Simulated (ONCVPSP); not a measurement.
**Pseudopotential generation for O: ONCV, PBEsol**

Do these settings give a usable potential? It is generated, then checked for transferability, scattering, ghosts and hardness.

The numbers are computed with ONCVPSP 4.0.1.1 (patched build) (PBEsol, scalar-relativistic, spin-unpolarised reference atom).

### Step 1. Starting point

The settings as typed:

```
element                 : oxygen (O, Z = 8)
type                    : optimised norm-conserving Vanderbilt (ONCV)
frozen core             : [He]
valence charge          : 6
reference configuration : 2s2 2p4
partial waves           : 2s: rc 0.90 bohr, ncon 3, nbas 8, qcut 6.2 1/bohr, 1 projector; 2p: rc 1.75 bohr, ncon 4, nbas 7, qcut 8.6 1/bohr, 2 projectors, debl 3.8 Ha; d scattering state at 0.43 Ha: rc 1.35 bohr, ncon 3, nbas 7, qcut 7.6 1/bohr, 2 projectors, debl 1.1 Ha
local potential         : polynomial inside 0.80 bohr (lpopt 5, dvloc0 0 Ha)
core correction         : polynomial model core, fcfact 0.55
```

The nodes and maxima of the atom's own shells, from an earlier all-electron run, set the scale for the radii.

All-electron outer shells of the reference configuration (PBEsol, scalar-relativistic, ld1.x):

```json
{"shell": "1s", "level (eV)": "-512.77", "outermost node (bohr)": "–", "outermost maximum (bohr)": "0.13"}
{"shell": "2s", "level (eV)": "-23.81", "outermost node (bohr)": "0.28", "outermost maximum (bohr)": "0.87"}
{"shell": "2p", "level (eV)": "-8.97", "outermost node (bohr)": "–", "outermost maximum (bohr)": "0.82"}
```

### Step 2. Generation

The input, O.dat:

```
# ATOM AND REFERENCE CONFIGURATION
# atsym  z   nc   nv     iexc    psfile
  O 8.00    1    2  -116133      upf
#
#   n    l    f
    1    0    2.00
    2    0    2.00
    2    1    4.00
#
# PSEUDOPOTENTIAL AND OPTIMIZATION
# lmax
    2
#
#   l,   rc,      ep,       ncon, nbas, qcut
    0    0.90    0.00    3    8    6.20
    1    1.75    0.00    4    7    8.60
    2    1.35    0.43    3    7    7.60
#
# LOCAL POTENTIAL
# lloc, lpopt,  rc(5),   dvloc0
    4    5    0.80    0.00
#
# VANDERBILT-KLEINMAN-BYLANDER PROJECTORs
# l, nproj, debl
    0    1    0.40
    1    2    3.80
    2    2    1.10
#
# MODEL CORE CHARGE
# icmod, fcfact, rcfact
    1    0.55    0.00
#
# LOG DERIVATIVE ANALYSIS
# epsh1, epsh2, depsh
   -2.00    5.00    0.02
#
# OUTPUT GRID
# rlmax, drl
    6.00    0.01
#
# TEST CONFIGURATIONS
# ncnf
    4
# nvcnf
#   n    l    f
    2
    2    0    2.00
    2    1    3.00
#
    2
    2    0    2.00
    2    1    2.00
#
    2
    2    0    2.00
    2    1    1.00
#
    2
    2    0    0.00
    2    1    6.00
#
```

Command:

```sh
$ oncvpsp.x < O.dat > O.out
```

What the program wrote to O.out (without the consistency checks and plot data):

```text
ONCVPSP  (Optimized Norm-Conservinng Vanderbilt PSeudopotential)
scalar-relativistic version 4.0.1.1, modified

#   n    l    f        energy (Ha)
    1    0    2.00    -1.8844056E+01
    2    0    2.00    -8.7494968E-01
    2    1    4.00    -3.2979645E-01

Reference configufation results
  iterations    23
  all-electron total energy (Ha)   -7.47488464D+01

Begin loop to  construct optimized pseudo wave functions
and semi-local pseudopoentials for all angular momenta

Calculating optimized projector #   1

 for l=   0

    Fraction of norm inside rc  0.364041
    Optimizing pswf for qcut=   6.19 a_B^-1,  ecut=  19.14 Ha
    Residual kinetic energy error=  7.00D-03 Ha

    Energy error per electron        Cutoff
         Ha          eV             Ha
         0.01000     0.27211       17.06
         0.00100     0.02721      137.62
         0.00010     0.00272      302.50

   Wellstate for l =  1  n =  5
     eigenvalue =   3.4702
     asymptotic potential =   3.9702
     half-point radius =  3.6421

Calculating optimized projector #   1

 for l=   1

    Fraction of norm inside rc  0.798205
    Optimizing pswf for qcut=   8.59 a_B^-1,  ecut=  36.92 Ha
    Residual kinetic energy error=  1.55D-07 Ha

    Energy error per electron        Cutoff
         Ha          eV             Ha
         0.01000     0.27211       18.64
         0.00100     0.02721       24.04
         0.00010     0.00272       28.39
         0.00001     0.00027       31.86

Calculating optimized projector #   2

 for l=   1

    Fraction of norm inside rc  0.153419
    Optimizing pswf for qcut=   8.59 a_B^-1,  ecut=  36.92 Ha
    Residual kinetic energy error=  9.05D-06 Ha

    Energy error per electron        Cutoff
         Ha          eV             Ha
         0.01000     0.27211       22.12
         0.00100     0.02721       28.22
         0.00010     0.00272       32.74
         0.00001     0.00027       37.63

   Wellstate for l =  2  n =  3
     eigenvalue =   0.4300
     asymptotic potential =   0.9300
     half-point radius =  5.6333

   Wellstate for l =  2  n =  4
     eigenvalue =   1.5300
     asymptotic potential =   2.0300
     half-point radius =  4.0729

Calculating optimized projector #   1

 for l=   2

    Fraction of norm inside rc  0.009767
    Optimizing pswf for qcut=   7.59 a_B^-1,  ecut=  28.79 Ha
    Residual kinetic energy error=  5.20D-07 Ha

    Energy error per electron        Cutoff
         Ha          eV             Ha
         0.01000     0.27211        2.01
         0.00100     0.02721        6.86
         0.00010     0.00272       14.41
         0.00001     0.00027       21.29

Calculating optimized projector #   2

 for l=   2

    Fraction of norm inside rc  0.082023
    Optimizing pswf for qcut=   7.59 a_B^-1,  ecut=  28.79 Ha
    Residual kinetic energy error=  1.15D-05 Ha

    Energy error per electron        Cutoff
         Ha          eV             Ha
         0.01000     0.27211        8.67
         0.00100     0.02721       16.47
         0.00010     0.00272       23.42
         0.00001     0.00027       29.32

Construct Vanderbilt / Kleinmman-Bylander projectors

B matrix Hermiticity error, ll=   1
   1   2    8.1492E-05

  Orthonormal projector coefficients -2.0465E+00 -1.1628E+00

B matrix Hermiticity error, ll=   2
   1   2    3.5471E-06

  Orthonormal projector coefficients -2.3649E+00 -1.5117E+00

Model core correction analysis
  based on d2Exc/dn_idn_j

d2excae - all-electron derivatives

   -5.084384D-02   -4.272243D-02
   -4.304144D-02   -3.994838D-02

d2excps - pseudofunction derivatives with no core correction

   -5.081016D-02   -4.452764D-02
   -4.484564D-02   -4.081095D-02

rms 2nd derivative error    1.347131E-03

Polynomial model core charge

d2excps - pseudofunction derivatives with core correction

   -4.819839D-02   -4.378660D-02
   -4.410420D-02   -4.042551D-02

rms 2nd derivative error    1.540127E-03

Pseudoatom total energy  -15.570204

Diagnostic tests using Vanderbilt-Kleinman-Bylander pseudopotentials
  1 or more projectors used as specified by nproj input data

   l    rcore       rmatch      e in        delta e   norm test  slope test

   0   0.9004558   0.9277956  -0.8749497   0.0002649   1.0000675   1.0024872

   1   1.7596904   1.8131184  -0.3297964  -0.0000013   1.0000203   1.0000267
   1   1.7596904   1.8131184   3.4702036   0.0000256   1.0000528   1.0000528

   2   1.3524621   1.3935258   0.4300000  -0.0000432   1.0000396   1.0000396
   2   1.3524621   1.3935258   1.5300000  -0.0000203   1.0000630   1.0000630

 Testing for bound ghosts
   n   l    E NL Schr. Eq   E Basis Diag.   E Cutoff

   1   0       -0.874685       -0.833691    230.25

   2   1       -0.329798       -0.328758     71.79

 Testing for highly-localized positive-energy ghosts
       l    <radius>/rc     E Basis Diag.   E Cutoff

Test configuration 0

   n   l     f        eae           eps        diff
   1   0  2.0000  -18.84405558
   2   0  2.0000   -0.87494968   -0.87468483    2.65D-04
   2   1  4.0000   -0.32979645   -0.32979774   -1.30D-06

    Total energies and differences
      AE_ref= -7.47488464D+01  AE_tst= -7.47488464D+01  dif=  0.00D+00
      PS_ref= -1.55702044D+01  PS_tst= -1.55702044D+01  dif=  1.95D-14
      PSP excitation error= -1.95D-14

Test configuration 1

   n   l     f        eae           eps        diff
   1   0  2.0000  -19.53636641
   2   0  2.0000   -1.45099116   -1.44996298    1.03D-03
   2   1  3.0000   -0.89529505   -0.89003919    5.26D-03

    Total energies and differences
      AE_ref= -7.47488464D+01  AE_tst= -7.41476423D+01  dif=  6.01D-01
      PS_ref= -1.55702044D+01  PS_tst= -1.49708842D+01  dif=  5.99D-01
      PSP excitation error=  1.88D-03

Test configuration 2

   n   l     f        eae           eps        diff
   1   0  2.0000  -20.42356599
   2   0  2.0000   -2.13629191   -2.12883170    7.46D-03
   2   1  2.0000   -1.58428943   -1.56149796    2.28D-02

    Total energies and differences
      AE_ref= -7.47488464D+01  AE_tst= -7.29173588D+01  dif=  1.83D+00
      PS_ref= -1.55702044D+01  PS_tst= -1.37532416D+01  dif=  1.82D+00
      PSP excitation error=  1.45D-02

Test configuration 3

   n   l     f        eae           eps        diff
   1   0  2.0000  -21.48996181
   2   0  2.0000   -2.91170515   -2.88764200    2.41D-02
   2   1  1.0000   -2.37983204   -2.31950774    6.03D-02

    Total energies and differences
      AE_ref= -7.47488464D+01  AE_tst= -7.09436692D+01  dif=  3.81D+00
      PS_ref= -1.55702044D+01  PS_tst= -1.18190530D+01  dif=  3.75D+00
      PSP excitation error=  5.40D-02

Test configuration 4

   n   l     f        eae           eps        diff
   1   0  2.0000  -18.89337955
   2   1  6.0000   -0.36004742   -0.36355761   -3.51D-03

    Total energies and differences
      AE_ref= -7.47488464D+01  AE_tst= -7.36556404D+01  dif=  1.09D+00
      PS_ref= -1.55702044D+01  PS_tst= -1.44779966D+01  dif=  1.09D+00
      PSP excitation error=  9.98D-04
```

Run time: 4.3 s. Hardware: 1 thread of Intel Xeon Platinum 8259CL at 2.50GHz, shared host.

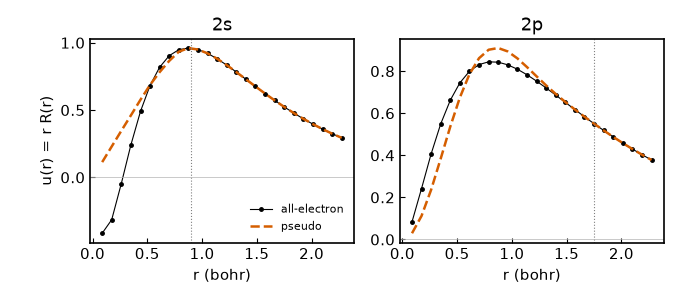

All-electron and pseudo partial waves (2s, 2p), with the matching radii dotted. The curves join 26 sampled radii.

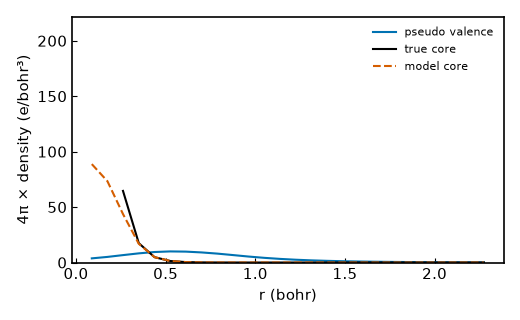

Valence density, true core and model core. The true core is left out near the nucleus, where the program caps it.

### Step 3. The configuration tests of the same run

Energies count from the reference configuration 2s2 2p4; the error is all-electron less pseudo.

| valence configuration | charge | ΔE all-electron (eV) | error AE − PS (meV) |
| --- | --- | --- | --- |
| 2s2 2p3 | +1 | 16.359 | +51 |
| 2s2 2p2 | +2 | 49.837 | +395 |
| 2s2 2p1 | +3 | 103.543 | +1469 |
| 2s0 2p6 | 0 | 29.748 | +27 |

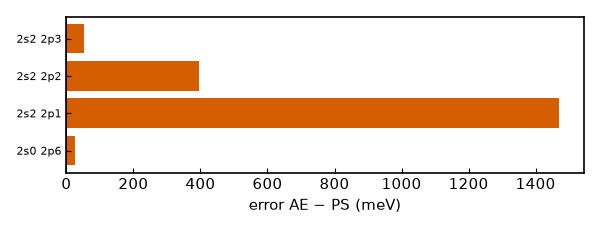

Error of the potential in each test configuration.

### Step 4. Scattering by logarithmic derivatives

Taken from the files of the generation run. The phase is arctan(r·R′/R) of the radial function R, unwrapped, with energies in Ha. A pole is an energy at which the radial function vanishes at the test radius. The pseudo phase is shifted by a multiple of π to meet the all-electron one at the reference energy. Levels narrower than the energy grid can be missing from the poles. The last column is the largest difference on the grid between −0.5 and +0.5 Ha.

| channel | radius (bohr) | reference (Ha) | poles AE | poles PS | window around the reference with phases within 0.05 rad (Ha) | largest difference near zero (rad) |
| --- | --- | --- | --- | --- | --- | --- |
| s | 0.91 | -0.87 | none | 4.45 | below 4.6 | 0.003 |
| p | 1.78 | -0.33 | 0.10, 4.99 | 0.10, 5.00 | the whole range | 0.000 |
| d | 1.37 | 0.43 | none | none | the whole range | 0.000 |

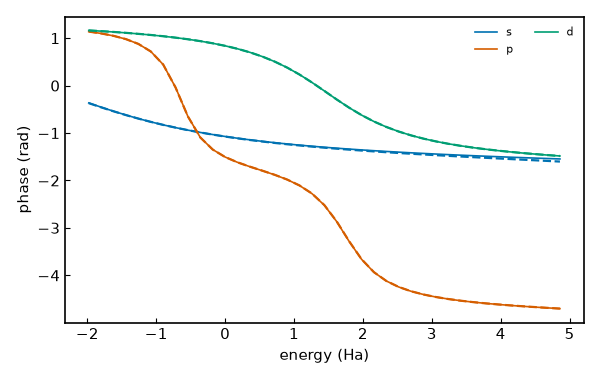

All-electron (solid) and pseudo (dashed) phases against energy.

### Step 5. Plane-wave cutoff and ghosts

Read off the output, the cutoffs (Ha) at which the residual kinetic energy of the hardest occupied pseudo-wave falls to 1 and 0.1 mHa per electron: 138 Ha and 302 Ha.

The program's own ghost test: no bound ghost flagged; no localised positive-energy state flagged.

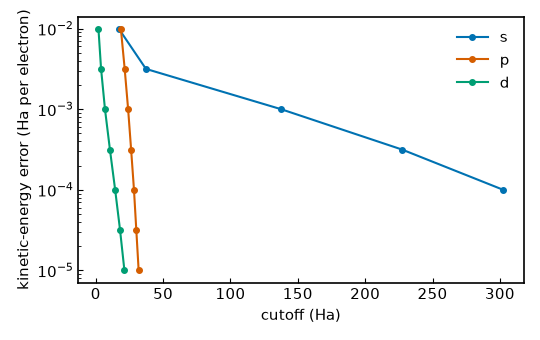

Convergence profile of the first projector's wave in each channel.

### Step 6. Results

| quantity | value |
| --- | --- |
| cutoffs for 1 and 0.1 mHa per electron, occupied waves | 138 Ha and 302 Ha |
| bound ghosts | none found |
| GHOST(+) flags | none at low energy |
| largest test error (AE − PS) | +1469 meV, for 2s2 2p1 |
| largest phase difference near zero energy, channels read | 0.003 rad |
| rms error of d²Exc/dn², without and with the model core | 1.35 and 1.54 mHa |

By total energies transferability is poor: the largest error is 1469 meV on 103.5 eV, for 2s2 2p1. That test lies far up in energy; among those under 40 eV, nearer to bonding, the largest error is 51 meV. The potential is very hard: the looser tolerance needs 138 Ha. At the looser tolerance the 2s wave is the slowest; 2p needs 24 Ha. No bound ghost shows below the valence levels. Near zero energy the phases of the channels with partial waves agree within 0.003 rad. All of this concerns the isolated atom, not yet a solid.
